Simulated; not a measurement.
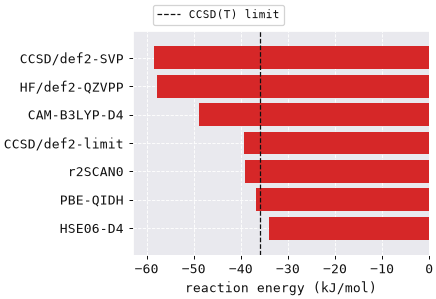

Electronic reaction energy of CH₅BS₂ (CSBS) + H₂O (O) → CH₅BOS (CSBO) + H₂S (S) (SMILES in brackets) at several levels (functionals in def2-TZVPP unless a basis is named), isolated molecules at PBE0-D4 triple-zeta geometries, minima by their frequencies, no zero-point or thermal terms. The line is frozen-core CCSD(T) at the basis limit (MP2 extrapolated from triple and quadruple zeta, plus CCSD(T) less MP2 in a smaller set). PBE-QIDH holds a correlation term that converges slowly with the basis, so part of the distance to the limit is basis error. No dispersion term is added to r2SCAN0 and PBE-QIDH. The distance of CCSD/def2-SVP to the limit includes basis error. The limit lies 4.7 kJ/mol from CCSD(T)/def2-TZVPP, so the line itself is uncertain by a part of that.

Which level comes closest to the line (CCSD(T) limit), and which misses most?

Closest PBE-QIDH (−36.7 kJ/mol), against −35.9 kJ/mol; farthest CCSD/def2-SVP (−58.3 kJ/mol).

Give the values.

```csv
level,kJ/mol,less CCSD(T) limit
CCSD/def2-SVP,−58.3,−22.4
HF/def2-QZVPP,−57.7,−21.8
CAM-B3LYP-D4,−48.9,−13.0
CCSD/def2-limit,−39.3,−3.4
r2SCAN0,−39.1,−3.2
PBE-QIDH,−36.7,−0.8
HSE06-D4,−34.1,1.8
CCSD(T) limit,−35.9,0.0
```

Known limits of this run: one conformer of each flexible molecule.
